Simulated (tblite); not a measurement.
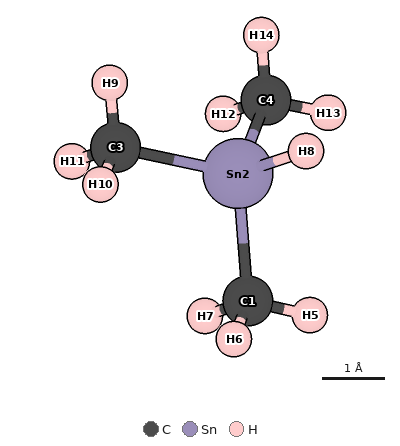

*The structure as given in the input (ball-and-stick view, seen at a tilt; atoms are numbered from 1 in the order of the input). Sticks mark near contacts.*

**C3H10Sn (charge +1): energy and gradient calculation**

System: C3H10Sn, charge +1, multiplicity 2.
Method: IPEA1-xTB, U-SCC (tblite 0.8.0).

The geometry is that of the parent species in another charge or spin state. The geometry comes from this level: PBE0-D4/def2-TZVP.

## Input (job.py)
```python
import json
import numpy as np
from tblite.interface import Calculator

symbols = ["C", "Sn", "C", "C", "H", "H", "H", "H", "H", "H", "H", "H", "H", "H"]
numbers = np.array([6, 50, 6, 6, 1, 1, 1, 1, 1, 1, 1, 1, 1, 1])
positions = np.array([
    [-1.380500, 1.370700, -0.570700],
    [-0.296100, -0.167700, 0.458000],
    [1.610100, 0.591100, 1.083300],
    [-0.009600, -1.843200, -0.850200],
    [-2.353400, 0.998500, -0.894200],
    [-1.535400, 2.229200, 0.083900],
    [-0.821500, 1.697000, -1.449000],
    [-1.190200, -0.669100, 1.838200],
    [2.171600, -0.180400, 1.611500],
    [1.479500, 1.445200, 1.748900],
    [2.187400, 0.910400, 0.214200],
    [0.557700, -1.536200, -1.730100],
    [-0.972000, -2.240000, -1.175900],
    [0.539400, -2.635000, -0.339200],
]) / 0.52917721  # angstrom to bohr

calculator = Calculator("IPEA1-xTB", numbers, positions, charge=1, uhf=1)
calculator.set("verbosity", 0)
calculator.set("accuracy", 0.1)
calculator.add("spin-polarization", 1.0)
wfn = calculator.singlepoint()

print(f"total energy: {wfn.get('energy') * 627.5095:.8f} kcal/mol")
eps = np.atleast_2d(wfn.get("orbital-energies")) * 27.211386
occ = np.atleast_2d(wfn.get("orbital-occupations"))
filled = occ.sum(axis=0) if eps.shape[0] == 1 else occ[0]
homo = np.nonzero(filled > 0.5)[0].max()
print(f"HOMO {eps[0, homo]:.4f} eV")
if homo + 1 < eps.shape[1]:
    print(f"LUMO {eps[0, homo + 1]:.4f} eV, gap {eps[0, homo + 1] - eps[0, homo]:.4f} eV")
mu = wfn.get("dipole") * 2.541746
print(f"dipole: {np.linalg.norm(mu):.4f} D, components " + " ".join(f"{c:.4f}" for c in mu))
q = wfn.get("charges")
g = wfn.get("gradient")
print("atom     charge      dE/dx        dE/dy        dE/dz   (Eh/bohr)")
for i, s in enumerate(symbols):
    print(f"{s:<2}{i + 1:<3} {q[i]:9.4f} {g[i, 0]:12.7f} {g[i, 1]:12.7f} {g[i, 2]:12.7f}")
print(f"gradient norm {np.linalg.norm(g):.6f} Eh/bohr")
out = {k: np.asarray(wfn.get(k)).tolist() for k in ("energy", "gradient", "charges", "dipole", "orbital-energies", "orbital-occupations")}
out.update(symbols=symbols, positions=(positions * 0.529177210903).tolist())
json.dump(out, open("results.json", "w"))
```

Machine: 1 thread of Intel Xeon @ 2.50GHz (Skylake/Cascade Lake), 189 GiB of memory available, shared host.

Launch command:
```bash
python job.py
```

## What the program printed
```
total energy: -9259.18390345 kcal/mol
HOMO -16.2766 eV
LUMO -9.6592 eV, gap 6.6173 eV
dipole: 0.6365 D, components 0.3330 0.1799 -0.5117
atom     charge      dE/dx        dE/dy        dE/dz   (Eh/bohr)
C 1     -0.0423    0.0082664   -0.0174266    0.0151458
Sn2      0.2303    0.0251772    0.0141234   -0.0388379
C 3     -0.0424   -0.0225733   -0.0094993   -0.0018206
C 4     -0.0424   -0.0057906    0.0155782    0.0180056
H 5      0.0992   -0.0005022    0.0027035   -0.0012469
H 6      0.0992   -0.0013852    0.0013152   -0.0023392
H 7      0.0884   -0.0002612    0.0005793   -0.0005297
H 8      0.0364   -0.0104736   -0.0058753    0.0161701
H 9      0.0992    0.0022146    0.0020364    0.0002346
H 10     0.0992    0.0030035    0.0001879    0.0000905
H 11     0.0884    0.0007958    0.0003404   -0.0000135
H 12     0.0884    0.0001952   -0.0005146   -0.0005992
H 13     0.0992    0.0015011   -0.0020178   -0.0016563
H 14     0.0992   -0.0001678   -0.0015307   -0.0026032
gradient norm 0.067890 Eh/bohr
```

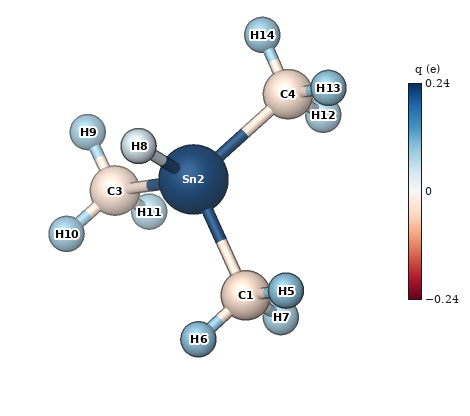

*Mulliken charges, as the colour of each atom (ball-and-stick view, seen at a tilt; atoms are numbered from 1 in the order of the input).*

By element: C −0.04, Sn +0.23 and H +0.04 to +0.10 e.

## Summary

```csv
quantity,value
outcome,converged
total energy,−14.755448 hartree
basis functions,44
largest force,2.488 eV/Å
peak memory,0.067 GiB
```

Time and hardware: the tblite run behind this (14 atoms in its input) took 0.4 s (wall time) on one thread of Intel Xeon at 2.5 GHz (Skylake/Cascade Lake). The machine was shared with other jobs, which can slow a run.
